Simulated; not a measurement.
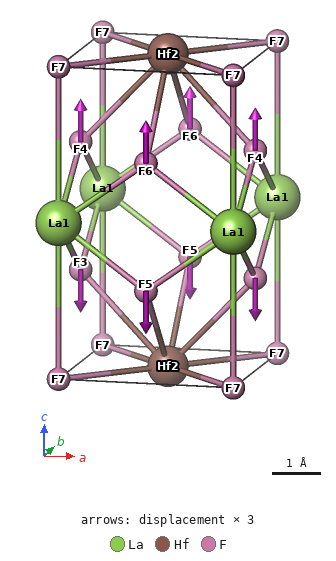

A relaxation of a crystal of LaHfF5 (a generated structure, set up in P4/mmm) (coarse preliminary run). The starting structure is drawn; purple arrows show the displacements (the part carried along by the change of the cell is left out), magnified 3 times.

A ball-and-stick model of the cell of the calculation, seen slightly off an axis.

Level of theory: DFT PBE, scalar-relativistic, plane waves, PAW.

The input:
```yaml
crystal:
  lattice:
    - [3.81230087, 0.0, 0.0]
    - [0.0, 3.81230087, 0.0]
    - [0.0, 0.0, 6.74129893]
  atoms:
    - { symbol: La, position: [0.0, 0.0, 0.5] }
    - { symbol: Hf, position: [0.5, 0.5, 0.0] }
    - { symbol: F, position: [0.0, 0.5, 0.29554999] }
    - { symbol: F, position: [0.0, 0.5, 0.70445001] }
    - { symbol: F, position: [0.5, 0.0, 0.29554999] }
    - { symbol: F, position: [0.5, 0.0, 0.70445001] }
    - { symbol: F, position: [0.0, 0.0, 0.0] }
basis:
  ecutwfc: 420
kpoints:
  mp_grid: { grid: [4, 4, 4] }
hamiltonian:
  xc: pbe
scf:
  occupations: { method: gaussian, width: 0.1 }
  lower_state_search: "off"
output:
  forces: true
  stress: true
  eigenvalues: true
relax:
  adjacent_minimum: "off"
  f_tol: 0.04
  max_steps: 70
  cell: { stress_tol: 0.4 }
```

Launched with:
```bash
dft run input.yaml --threads 1 --pin off --max-ram 2560MiB --backend cpu --events-out ev --progress --plain --runs-dir out
```

Atoms of which element are displaced furthest, and by how much?

Fluorine: up to 0.31 Å, against 0.00 Å for hafnium.

What happened in the run?

The largest moves relative to the cell, 0.31 Å, are those of F3, F4, F5 and F6. F4 goes along +c. Hf and La stay in place. The volume changes by −6.8 %, with a = b 3.812 → 4.215 Å (+10.6 %), c 6.741 → 5.137 Å (−23.8 %). Among the contacts that change: La1–F7 3.371 → 2.569 Å, Hf2–F3 2.757 → 2.429 Å, Hf2–F7 2.696 → 2.981 Å, La1–F3 2.352 → 2.510 Å. Bond angles that change, for instance: Hf2–F3–Hf2 87.5° → 120.4°, La1–F3–Hf2 115.0° → 105.6°, La1–F3–La1 108.3° → 114.3°. The space group stays P4/mmm (No. 123). The energy falls by 197 meV per atom in 15 accepted moves (18 points after the start). The largest force component goes from 0.7 to 0.00049 eV/Å. The pressure goes from 3.99 to 0.02 GPa. The SCF was repeated 3 times at an unchanged geometry on a basis and grid sized afresh for the cell, which shifted the energy by 15.3 meV per atom at most. Cost: 4.9 min on 1 thread of Intel(R) Xeon(R) Processor @ 2.50GHz (Skylake/Cascade Lake), on a shared host, peak memory 0.45 GiB.

Limits of the set-up: the k-point mesh may be coarse for a cell with partly filled bands.
